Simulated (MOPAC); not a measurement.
Geometry relaxation of CH₃FMoO₃ (part 1 of 3)

CH₃FMoO₃, SMILES C[O][Mo](=[O])(=[O])[F], computed with PM6, closed shell (MOPAC 23.2.5).

The atoms were displaced at random from an optimised geometry.

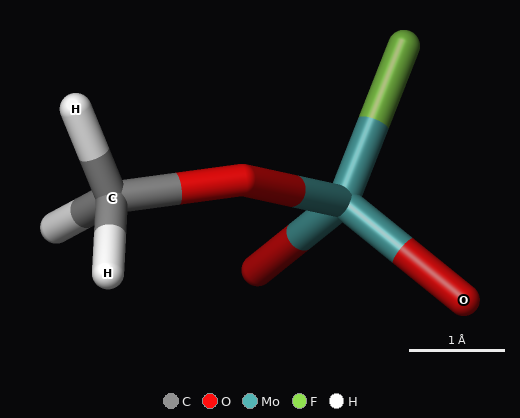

Figure 1. The starting structure (stick view, seen at a tilt). Sticks mark near contacts. Bond lengths as drawn: C–H 1.08 to 1.11 Å, C–O 1.44 Å, F–Mo 1.86 Å and Mo–O 1.68 to 1.82 Å.

## Key numbers

```csv
quantity,value
outcome,converged
total energy,−62.652132 hartree
dispersion energy,0.000000 hartree
heat of formation,−199.48 kcal/mol
basis functions,32
largest force,0.001 eV/Å
HOMO,−11.23 eV
LUMO,−0.75 eV
dipole moment,5.26 D
hardware,"1 thread of Arm Neoverse N1, 16 GiB of memory available, shared host"
peak memory,0.09 GiB
```

## Notes

MOPAC's energies along a path are heats of formation.

## The input (job.mop)
```
pm6 bonds gradients gnorm=0.05 disp cycles=300 aux(precision=9) threads=1

C[O][Mo](=[O])(=[O])[F]
C      0.201881 +1    -1.227396 +1     0.989289 +1
O      0.464743 +1     0.087853 +1     0.468706 +1
Mo    -0.089344 +1     1.165439 +1    -0.884140 +1
O     -1.172955 +1     0.325960 +1    -1.848690 +1
O      1.219899 +1     1.595587 +1    -1.847815 +1
F     -0.909775 +1     2.680545 +1    -0.193346 +1
H      1.091875 +1    -1.843922 +1     0.837412 +1
H     -0.644987 +1    -1.674436 +1     0.420221 +1
H     -0.052867 +1    -1.144225 +1     2.034463 +1
```

Run as:
```bash
mopac job.mop
```

## Output
```
MOPAC v23.2.5
PM6 CALCULATION RESULTS

 *  PM6        - The PM6 Hamiltonian to be used
 *  THREADS=1  - MULTI-THREADING NOT USED
 *  CYCLES=    - DO A MAXIMUM OF 300 STEPS
 *  GNORM      - EXIT WHEN GRADIENT NORM DROPS BELOW 0.050
 *  AUX        - OUTPUT AUXILIARY INFORMATION
 *  GRADIENTS  - ALL GRADIENTS TO BE PRINTED
 *  DISP       - PRINT DISPERSION AND HYDROGEN BOND ENERGIES
 *  BONDS      - FINAL BOND-ORDER MATRIX TO BE PRINTED
pm6 bonds gradients gnorm=0.05 disp cycles=300 aux(precision=9) threads=1

 C[O][Mo](=[O])(=[O])[F]
   ATOM   CHEMICAL          X               Y               Z
  NUMBER   SYMBOL      (ANGSTROMS)     (ANGSTROMS)     (ANGSTROMS)

     1       C          0.20188100  *  -1.22739600  *   0.98928900  *
     2       O          0.46474300  *   0.08785300  *   0.46870600  *
     3      Mo         -0.08934400  *   1.16543900  *  -0.88414000  *
     4       O         -1.17295500  *   0.32596000  *  -1.84869000  *
     5       O          1.21989900  *   1.59558700  *  -1.84781500  *
     6       F         -0.90977500  *   2.68054500  *  -0.19334600  *
     7       H          1.09187500  *  -1.84392200  *   0.83741200  *
     8       H         -0.64498700  *  -1.67443600  *   0.42022100  *
     9       H         -0.05286700  *  -1.14422500  *   2.03446300  *

          CARTESIAN COORDINATES

    NO.       ATOM           X           Y           Z

     1         C          0.2019     -1.2274      0.9893
     2         O          0.4647      0.0879      0.4687
     3        Mo         -0.0893      1.1654     -0.8841
     4         O         -1.1730      0.3260     -1.8487
     5         O          1.2199      1.5956     -1.8478
     6         F         -0.9098      2.6805     -0.1933
     7         H          1.0919     -1.8439      0.8374
     8         H         -0.6450     -1.6744      0.4202
     9         H         -0.0529     -1.1442      2.0345

           Empirical Formula: C H3 O3 Mo F  =     9 atoms

      MOLECULAR POINT GROUP   :   C1

      RHF CALCULATION, NO. OF DOUBLY OCCUPIED LEVELS = 19

          Geometry optimization using EF

          DIAGONAL MATRIX USED AS START HESSIAN
```

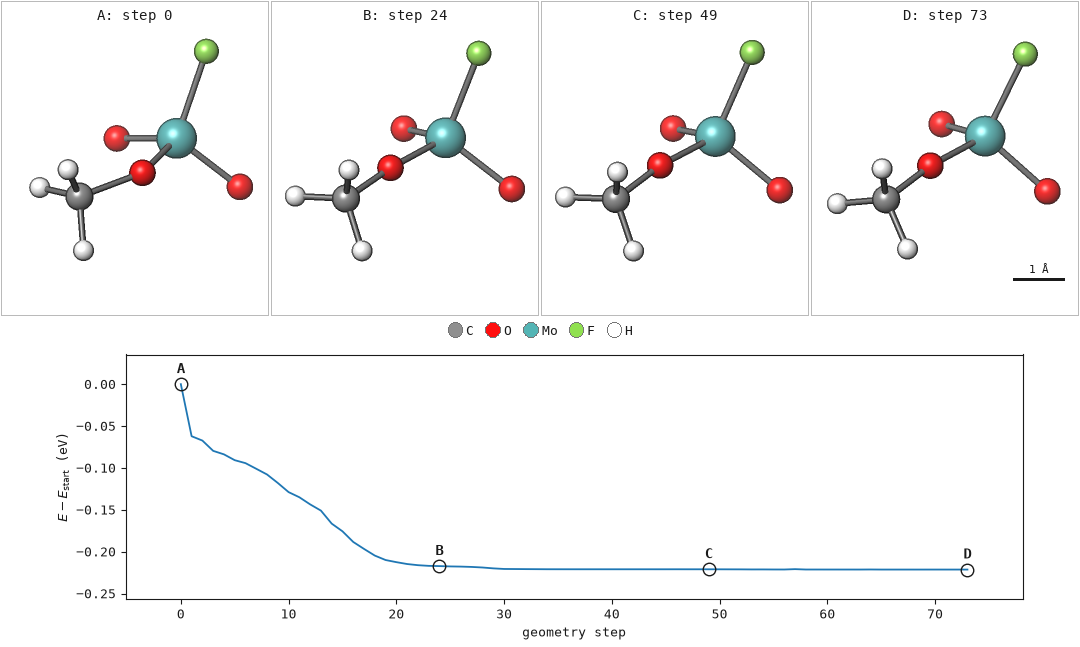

Figure 2. Frames of the relaxation (ball-and-stick view, seen at a tilt) above the curves, on which the letters mark them (steps are counted from 0).

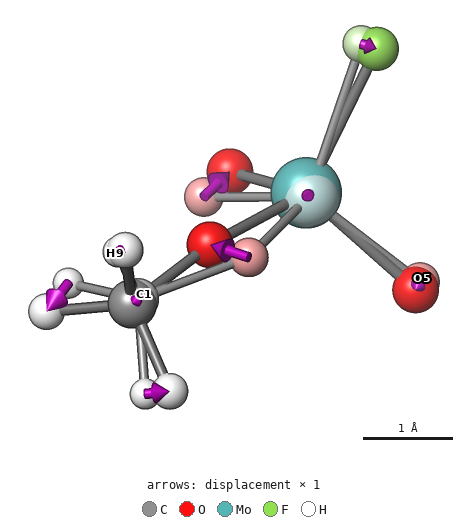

Figure 3. Start (faint) and end (solid) with the displacements as pink arrows, at true length (ball-and-stick view, seen at a tilt). The two geometries are laid on each other by the best rigid fit. The largest moves after the best rigid fit, 0.55 Å, are those of O2 and O4. Largest moves by element: O 0.55 Å, H 0.52 Å, F 0.20 Å, Mo 0.12 Å, C 0.11 Å. Among the contacts that change: C1–O2 1.439 → 1.403 Å, O2–Mo3 1.816 → 1.843 Å, C1–H9 1.079 → 1.101 Å, Mo3–F6 1.856 → 1.875 Å. Among the angles that change: C1–O2–Mo3 139.1° → 168.2°, H7–C1–H8 108.8° → 111.3°, O2–Mo3–O4 109.2° → 111.6°. Over 73 geometry steps the energy falls by 0.221 eV. The largest force component goes from 1.9 to 0.00099 eV/Å. (Atoms are counted from 1 in the order of the input.)

```
 CYCLE:     1 TIME:   0.008 TIME LEFT:  2.00D  GRAD.:    65.650 HEAT: -194.3798
 CYCLE:     2 TIME:   0.008 TIME LEFT:  2.00D  GRAD.:    27.079 HEAT: -195.8136
 CYCLE:     3 TIME:   0.008 TIME LEFT:  2.00D  GRAD.:    33.095 HEAT: -195.9330
 CYCLE:     4 TIME:   0.008 TIME LEFT:  2.00D  GRAD.:    18.195 HEAT: -196.2162
 CYCLE:     5 TIME:   0.008 TIME LEFT:  2.00D  GRAD.:    17.677 HEAT: -196.3127
 CYCLE:     6 TIME:   0.000 TIME LEFT:  2.00D  GRAD.:    13.164 HEAT: -196.4731
 CYCLE:     7 TIME:   0.008 TIME LEFT:  2.00D  GRAD.:    14.459 HEAT: -196.5546
 CYCLE:     8 TIME:   0.008 TIME LEFT:  2.00D  GRAD.:     8.155 HEAT: -196.7099
 CYCLE:     9 TIME:   0.000 TIME LEFT:  2.00D  GRAD.:     6.673 HEAT: -196.8670
 CYCLE:    10 TIME:   0.008 TIME LEFT:  2.00D  GRAD.:     9.687 HEAT: -197.1009
 CYCLE:    11 TIME:   0.000 TIME LEFT:  2.00D  GRAD.:    13.108 HEAT: -197.3525
 CYCLE:    12 TIME:   0.008 TIME LEFT:  2.00D  GRAD.:    16.951 HEAT: -197.4941
 CYCLE:    13 TIME:   0.008 TIME LEFT:  2.00D  GRAD.:    10.029 HEAT: -197.6901
 CYCLE:    14 TIME:   0.000 TIME LEFT:  2.00D  GRAD.:    11.068 HEAT: -197.8617
 CYCLE:    15 TIME:   0.008 TIME LEFT:  2.00D  GRAD.:    18.355 HEAT: -198.2198
 CYCLE:    16 TIME:   0.008 TIME LEFT:  2.00D  GRAD.:    12.808 HEAT: -198.4314
 CYCLE:    17 TIME:   0.000 TIME LEFT:  2.00D  GRAD.:    13.705 HEAT: -198.7249
 CYCLE:    18 TIME:   0.008 TIME LEFT:  2.00D  GRAD.:    16.020 HEAT: -198.9166
 CYCLE:    19 TIME:   0.008 TIME LEFT:  2.00D  GRAD.:    10.865 HEAT: -199.0998
 CYCLE:    20 TIME:   0.000 TIME LEFT:  2.00D  GRAD.:     5.519 HEAT: -199.2222
 CYCLE:    21 TIME:   0.008 TIME LEFT:  2.00D  GRAD.:     5.349 HEAT: -199.2809
 CYCLE:    22 TIME:   0.000 TIME LEFT:  2.00D  GRAD.:     4.573 HEAT: -199.3325
 CYCLE:    23 TIME:   0.008 TIME LEFT:  2.00D  GRAD.:     4.001 HEAT: -199.3644
 CYCLE:    24 TIME:   0.000 TIME LEFT:  2.00D  GRAD.:     2.997 HEAT: -199.3828
 CYCLE:    25 TIME:   0.008 TIME LEFT:  2.00D  GRAD.:     3.625 HEAT: -199.3894
 CYCLE:    26 TIME:   0.000 TIME LEFT:  2.00D  GRAD.:     1.573 HEAT: -199.3984
 CYCLE:    27 TIME:   0.008 TIME LEFT:  2.00D  GRAD.:     1.223 HEAT: -199.4032
 CYCLE:    28 TIME:   0.008 TIME LEFT:  2.00D  GRAD.:     2.116 HEAT: -199.4125
 CYCLE:    29 TIME:   0.000 TIME LEFT:  2.00D  GRAD.:     3.374 HEAT: -199.4281
 CYCLE:    30 TIME:   0.008 TIME LEFT:  2.00D  GRAD.:     4.446 HEAT: -199.4520
 CYCLE:    31 TIME:   0.000 TIME LEFT:  2.00D  GRAD.:     1.383 HEAT: -199.4685
 CYCLE:    32 TIME:   0.008 TIME LEFT:  2.00D  GRAD.:     0.929 HEAT: -199.4705
 CYCLE:    33 TIME:   0.000 TIME LEFT:  2.00D  GRAD.:     0.833 HEAT: -199.4726
 CYCLE:    34 TIME:   0.008 TIME LEFT:  2.00D  GRAD.:     0.845 HEAT: -199.4742
 CYCLE:    35 TIME:   0.008 TIME LEFT:  2.00D  GRAD.:     0.659 HEAT: -199.4760
 CYCLE:    36 TIME:   0.000 TIME LEFT:  2.00D  GRAD.:     0.411 HEAT: -199.4764
 CYCLE:    37 TIME:   0.008 TIME LEFT:  2.00D  GRAD.:     0.318 HEAT: -199.4767
 CYCLE:    38 TIME:   0.000 TIME LEFT:  2.00D  GRAD.:     0.193 HEAT: -199.4769
 CYCLE:    39 TIME:   0.008 TIME LEFT:  2.00D  GRAD.:     0.118 HEAT: -199.4770
 CYCLE:    40 TIME:   0.000 TIME LEFT:  2.00D  GRAD.:     0.084 HEAT: -199.4770
 CYCLE:    41 TIME:   0.008 TIME LEFT:  2.00D  GRAD.:     0.084 HEAT: -199.4770
 CYCLE:    42 TIME:   0.008 TIME LEFT:  2.00D  GRAD.:     0.059 HEAT: -199.4770
 CYCLE:    43 TIME:   0.000 TIME LEFT:  2.00D  GRAD.:     0.082 HEAT: -199.4770
 CYCLE:    44 TIME:   0.008 TIME LEFT:  2.00D  GRAD.:     0.092 HEAT: -199.4770
 CYCLE:    45 TIME:   0.008 TIME LEFT:  2.00D  GRAD.:     0.114 HEAT: -199.4771
 CYCLE:    46 TIME:   0.000 TIME LEFT:  2.00D  GRAD.:     0.098 HEAT: -199.4771
 CYCLE:    47 TIME:   0.008 TIME LEFT:  2.00D  GRAD.:     0.700 HEAT: -199.4769
 CYCLE:    48 TIME:   0.000 TIME LEFT:  2.00D  GRAD.:     0.176 HEAT: -199.4772
 CYCLE:    49 TIME:   0.008 TIME LEFT:  2.00D  GRAD.:     0.123 HEAT: -199.4773
 CYCLE:    50 TIME:   0.008 TIME LEFT:  2.00D  GRAD.:     0.131 HEAT: -199.4773
 CYCLE:    51 TIME:   0.000 TIME LEFT:  2.00D  GRAD.:     0.269 HEAT: -199.4779
 CYCLE:    52 TIME:   0.008 TIME LEFT:  2.00D  GRAD.:     0.539 HEAT: -199.4786
 CYCLE:    53 TIME:   0.008 TIME LEFT:  2.00D  GRAD.:     1.206 HEAT: -199.4794
 CYCLE:    54 TIME:   0.000 TIME LEFT:  2.00D  GRAD.:     0.645 HEAT: -199.4815
 CYCLE:    55 TIME:   0.008 TIME LEFT:  2.00D  GRAD.:     1.723 HEAT: -199.4813
 CYCLE:    56 TIME:   0.008 TIME LEFT:  2.00D  GRAD.:     0.241 HEAT: -199.4827
 CYCLE:    57 TIME:   0.000 TIME LEFT:  2.00D  GRAD.:     0.139 HEAT: -199.4832
 CYCLE:    58 TIME:   0.008 TIME LEFT:  2.00D  GRAD.:     3.879 HEAT: -199.4733
 CYCLE:    59 TIME:   0.000 TIME LEFT:  2.00D  GRAD.:     0.064 HEAT: -199.4835
 CYCLE:    60 TIME:   0.008 TIME LEFT:  2.00D  GRAD.:     0.062 HEAT: -199.4836
 CYCLE:    61 TIME:   0.008 TIME LEFT:  2.00D  GRAD.:     0.531 HEAT: -199.4840
 CYCLE:    62 TIME:   0.000 TIME LEFT:  2.00D  GRAD.:     0.216 HEAT: -199.4840
 CYCLE:    63 TIME:   0.008 TIME LEFT:  2.00D  GRAD.:     0.239 HEAT: -199.4842
 CYCLE:    64 TIME:   0.008 TIME LEFT:  2.00D  GRAD.:     0.323 HEAT: -199.4843
 CYCLE:    65 TIME:   0.000 TIME LEFT:  2.00D  GRAD.:     1.665 HEAT: -199.4826
 CYCLE:    66 TIME:   0.008 TIME LEFT:  2.00D  GRAD.:     0.097 HEAT: -199.4846
 CYCLE:    67 TIME:   0.000 TIME LEFT:  2.00D  GRAD.:     0.053 HEAT: -199.4847
 CYCLE:    68 TIME:   0.008 TIME LEFT:  2.00D  GRAD.:     0.061 HEAT: -199.4847
 CYCLE:    69 TIME:   0.008 TIME LEFT:  2.00D  GRAD.:     0.147 HEAT: -199.4847
 CYCLE:    70 TIME:   0.000 TIME LEFT:  2.00D  GRAD.:     0.095 HEAT: -199.4847
 CYCLE:    71 TIME:   0.008 TIME LEFT:  2.00D  GRAD.:     0.306 HEAT: -199.4845
 CYCLE:    72 TIME:   0.000 TIME LEFT:  2.00D  GRAD.:     0.090 HEAT: -199.4848
 CYCLE:    73 TIME:   0.008 TIME LEFT:  2.00D  GRAD.:     0.052 HEAT: -199.4848
 CYCLE:    74 TIME:   0.008 TIME LEFT:  2.00D  GRAD.:     0.043 HEAT: -199.4848

     GRADIENT =  0.04253 IS LESS THAN CUTOFF =  0.05000

 -------------------------------------------------------------------------------
 pm6 bonds gradients gnorm=0.05 disp cycles=300 aux(precision=9) threads=1

 C[O][Mo](=[O])(=[O])[F]

     GEOMETRY OPTIMISED USING EIGENVECTOR FOLLOWING (EF).
     SCF FIELD WAS ACHIEVED

                              PM6 CALCULATION

          FINAL HEAT OF FORMATION =       -199.48477 KCAL/MOL =    -834.64430 KJ/MOL

          TOTAL ENERGY            =     -39314.80648 KCAL/MOL = ELECTRONIC ENERGY + CORE-CORE REPULSION
          ENERGY OF ATOMS         =      39115.32170 KCAL/MOL
                              SUM =       -199.48477 KCAL/MOL
          DISPERSION ENERGY       =          0.00000 KCAL/MOL
                              SUM =       -199.48477 KCAL/MOL = FINAL HEAT OF FORMATION

          TOTAL ENERGY            =      -1704.85137 EV
          ELECTRONIC ENERGY       =      -4793.86491 EV
          CORE-CORE REPULSION     =       3089.01354 EV
          COSMO AREA              =        131.48 SQUARE ANGSTROMS
          COSMO VOLUME            =        119.30 CUBIC ANGSTROMS

          GRADIENT NORM           =          0.04253          =       0.01418 PER ATOM
          IONIZATION POTENTIAL    =         11.226956 EV
          HOMO LUMO ENERGIES (EV) =        -11.227 -0.747
          NO. OF FILLED LEVELS    =         19
          MOLECULAR WEIGHT        =        177.9713         POINT GROUP:  Cs

          MOLECULAR DIMENSIONS (Angstroms)

            Atom       Atom       Distance
            H     7    F     6     4.95519
            H     9    O     5     4.03843
            H     7    O     4     2.39165

          SCF CALCULATIONS        =         79

          WALL-CLOCK TIME         =      0.383 SECONDS
          COMPUTATION TIME        =      0.291 SECONDS

       FINAL  POINT  AND  DERIVATIVES

   PARAMETER     ATOM    TYPE            VALUE        GRADIENT
      1          1  C    CARTESIAN X     0.392849     -0.006038  KCAL/ANGSTROM
      2          1  C    CARTESIAN Y    -1.265727      0.006578  KCAL/ANGSTROM
      3          1  C    CARTESIAN Z     1.149481     -0.009590  KCAL/ANGSTROM
      4          2  O    CARTESIAN X     0.107269     -0.001354  KCAL/ANGSTROM
      5          2  O    CARTESIAN Y    -0.130932     -0.002274  KCAL/ANGSTROM
      6          2  O    CARTESIAN Z     0.374695     -0.008851  KCAL/ANGSTROM
      7          3 Mo    CARTESIAN X    -0.149121     -0.004896  KCAL/ANGSTROM
      8          3 Mo    CARTESIAN Y     1.145067      0.002018  KCAL/ANGSTROM
      9          3 Mo    CARTESIAN Z    -0.930699      0.007406  KCAL/ANGSTROM
     10          4  O    CARTESIAN X    -1.254428      0.003133  KCAL/ANGSTROM
     11          4  O    CARTESIAN Y     0.626946      0.006208  KCAL/ANGSTROM
     12          4  O    CARTESIAN Z    -2.099835     -0.005237  KCAL/ANGSTROM
     13          5  O    CARTESIAN X     1.295869      0.005692  KCAL/ANGSTROM
     14          5  O    CARTESIAN Y     1.528903      0.002544  KCAL/ANGSTROM
     15          5  O    CARTESIAN Z    -1.719288      0.002733  KCAL/ANGSTROM
     16          6  F    CARTESIAN X    -0.820991      0.002155  KCAL/ANGSTROM
     17          6  F    CARTESIAN Y     2.728308      0.001315  KCAL/ANGSTROM
     18          6  F    CARTESIAN Z    -0.182812      0.005338  KCAL/ANGSTROM
     19          7  H    CARTESIAN X     1.462076      0.017600  KCAL/ANGSTROM
     20          7  H    CARTESIAN Y    -1.499455     -0.006117  KCAL/ANGSTROM
     21          7  H    CARTESIAN Z     1.028609     -0.006766  KCAL/ANGSTROM
     22          8  H    CARTESIAN X    -0.239531     -0.009931  KCAL/ANGSTROM
     23          8  H    CARTESIAN Y    -2.091602     -0.013580  KCAL/ANGSTROM
     24          8  H    CARTESIAN Z     0.788282     -0.007879  KCAL/ANGSTROM
     25          9  H    CARTESIAN X     0.156162     -0.006362  KCAL/ANGSTROM
     26          9  H    CARTESIAN Y    -1.009641      0.003308  KCAL/ANGSTROM
     27          9  H    CARTESIAN Z     2.193826      0.022847  KCAL/ANGSTROM

   ATOM   CHEMICAL          X               Y               Z
  NUMBER   SYMBOL      (ANGSTROMS)     (ANGSTROMS)     (ANGSTROMS)

     1       C          0.39284878  *  -1.26572690  *   1.14948054  *
     2       O          0.10726926  *  -0.13093216  *   0.37469484  *
     3      Mo         -0.14912101  *   1.14506733  *  -0.93069945  *
     4       O         -1.25442800  *   0.62694639  *  -2.09983492  *
     5       O          1.29586931  *   1.52890295  *  -1.71928776  *
     6       F         -0.82099068  *   2.72830781  *  -0.18281173  *
     7       H          1.46207582  *  -1.49945485  *   1.02860919  *
     8       H         -0.23953142  *  -2.09160213  *   0.78828196  *
     9       H          0.15616241  *  -1.00964064  *   2.19382609  *

                             CARTESIAN COORDINATES

   1    C        0.392848777    -1.265726901     1.149480535
   2    O        0.107269265    -0.130932160     0.374694842
   3   Mo       -0.149121014     1.145067328    -0.930699453
   4    O       -1.254428004     0.626946389    -2.099834915
   5    O        1.295869307     1.528902952    -1.719287762
   6    F       -0.820990677     2.728307811    -0.182811732
   7    H        1.462075817    -1.499454850     1.028609194
   8    H       -0.239531417    -2.091602134     0.788281959
   9    H        0.156162407    -1.009640642     2.193826088

           Empirical Formula: C H3 O3 Mo F  =     9 atoms

      MOLECULAR POINT GROUP   :   Cs

                  EIGENVALUES
 -39.24811 -31.00087 -29.62258 -27.68433 -25.34294 -18.61023 -18.27320 -18.14994
 -16.77932 -16.26183 -15.23281 -14.78336 -14.38666 -12.92221 -12.86640 -12.51057
 -11.75165 -11.64003 -11.22696  -0.74738   0.23236   0.75549   1.02850   1.86494
   2.16341   3.58099   4.26382   4.58676   4.60283   4.96263   5.49983   6.08238

              NET ATOMIC CHARGES AND DIPOLE CONTRIBUTIONS

  ATOM NO.   TYPE          CHARGE      No. of ELECS.   s-Pop       p-Pop       d-Pop
    1          C          -0.119609        4.1196     1.09343     3.02618
    2          O          -0.451815        6.4518     1.64157     4.81025
    3         Mo           1.445159        4.5548     0.17910     0.59954     3.77620
    4          O          -0.435660        6.4357     1.71532     4.72034
    5          O          -0.435735        6.4357     1.71533     4.72040
    6          F          -0.443300        7.4433     1.92984     5.51346
    7          H           0.146758        0.8532     0.85324
    8          H           0.146702        0.8533     0.85330
    9          H           0.147501        0.8525     0.85250
 DIPOLE           X         Y         Z       TOTAL
 POINT-CHG.     1.140    -4.608     3.283     5.771
 HYBRID        -0.491     1.131     0.614     1.377
 SUM            0.648    -3.477     3.896     5.262

          ATOMIC ORBITAL ELECTRON POPULATIONS
```
